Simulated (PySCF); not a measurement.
**C₇H₇N: density, localisation and related maps**

The calculation's input:

```
{"job": {"kind": "nmr", "xc": "PBE0", "basis": "pcSseg-1"}, "charge": 0, "multiplicity": 1}
N     -2.403271     1.460408     1.916413
C     -1.644622     1.028280     1.174421
C     -0.706511     0.496198     0.258811
C      0.460882     1.310600    -0.175198
C      1.529204     0.547802    -0.360289
C      1.282108    -0.895707    -0.022054
C     -0.193421    -0.939432     0.323841
C     -1.151852    -0.549816    -0.748786
H      0.389855     2.374947    -0.312072
H      2.490359     0.884106    -0.708041
H      1.900738    -1.203835     0.824857
H      1.523044    -1.551082    -0.862223
H     -0.523283    -1.610709     1.102487
H     -0.788383    -0.438685    -1.759919
H     -2.169262    -0.905085    -0.674161
```

Launched as:

```sh
OMP_NUM_THREADS=1 python probes_run.py task.json out
```

Geometry: GFN2-xTB.

Level of theory: PBE0/pcSseg-1, SCF density, gas phase, non-relativistic in PySCF 2.14.0.

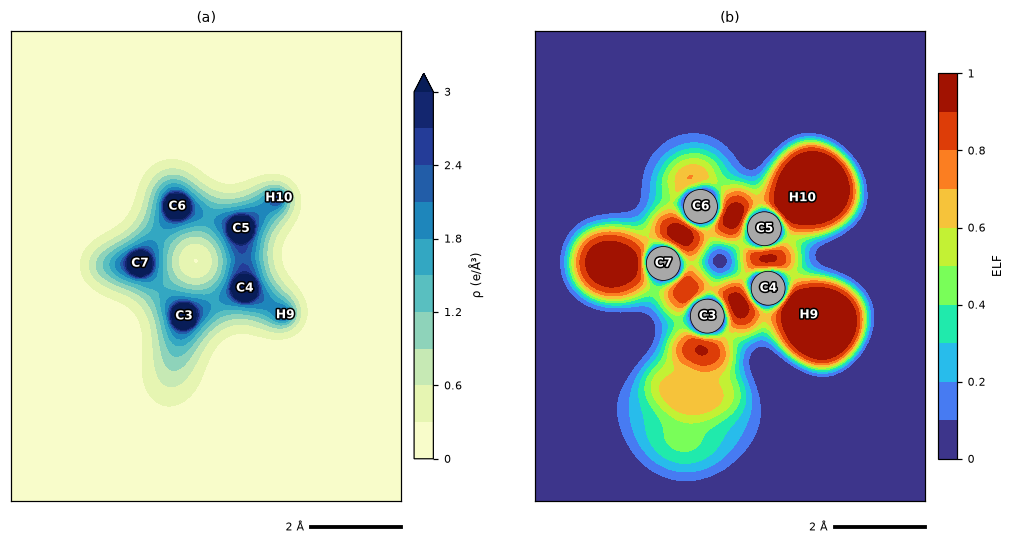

Figure 1. (a) electron density; (b) electron localisation function on the plane of atoms C4, C5 and H10. Grey discs cover the atomic cores in the ELF map.

> What does the map show?

The plane passes through C and H nuclei. C–C (1.33 Å): the density is about 2.3 e/Å³ at the midpoint; the ELF peaks at about 0.90 between the atoms; a short, multiple covalent bond. C–H (1.08 Å): ρ is about 2.1 e/Å³ halfway; the ELF climbs to about 1 towards the hydrogen, as it does in any bond to H; a covalent bond by its length. C–C (1.49 Å): the density is about 1.7 e/Å³ at the midpoint; the ELF peaks at about 0.95 between the atoms (a covalent bond).

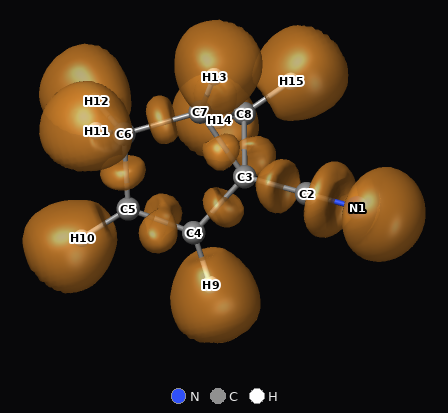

Figure 2. Isosurface of the ELF at 0.8 (orange), seen at a tilt. Core shells and regions of very low density are left out.

> Describe the localisation domains.

The surface consists of eight regions between bonded C–C atoms (shared pairs), one region between bonded C–N atoms (shared pairs), seven regions around hydrogen nuclei and one lobe on N, pointing away from the bonds (lone pairs). Profiles from the grid: C–N (1.15 Å): the ELF peaks at about 0.85 between the atoms: a multiple bond.

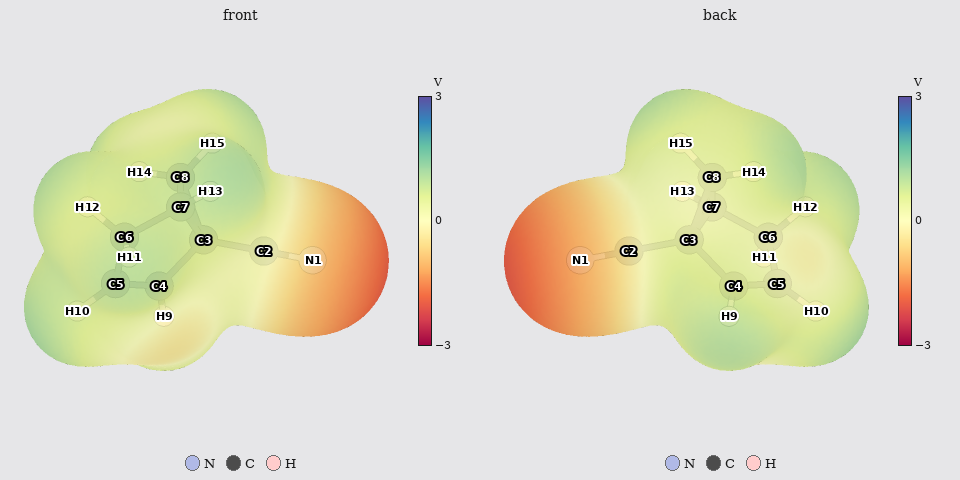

Figure 3. The molecular electrostatic potential painted on the density surface at 0.002 e/bohr³, seen from the front and from behind; red is negative and blue positive.

> Where is the surface potential most negative and most positive?

The most negative region (about −2.0 V, or −46 kcal/mol for a unit charge) lies over N1, the most positive (about +1.1 V, or +25 kcal/mol for a unit charge) over H9, H10 and H13. N1 is a likely acceptor of a hydrogen bond.

> What dipole moment does the calculation give?

Its dipole moment is 4.60 D.

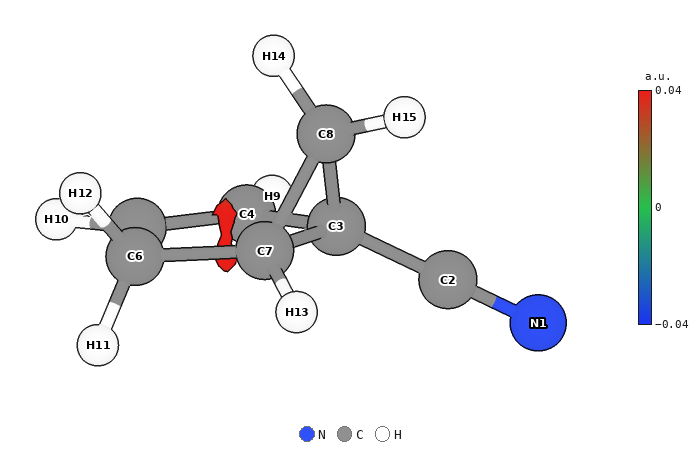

Figure 4. Non-covalent interaction (NCI) plot: the surface where the reduced density gradient is 0.4, for densities under 0.05 a.u., coloured by sign(λ₂)ρ; seen from one side.

> What holds or crowds the atoms apart from the covalent bonds?

Inside the ring or cage of C3, C4, C5, C6 and C7: steric crowding (red).

Run time: the PBE0/pcSseg-1 NMR shielding run behind this (15 atoms in its input) took 29 s (wall time) on one thread of Arm Neoverse V1, with a peak memory of 0.81 GiB. The host was shared with other jobs, which can slow a run.
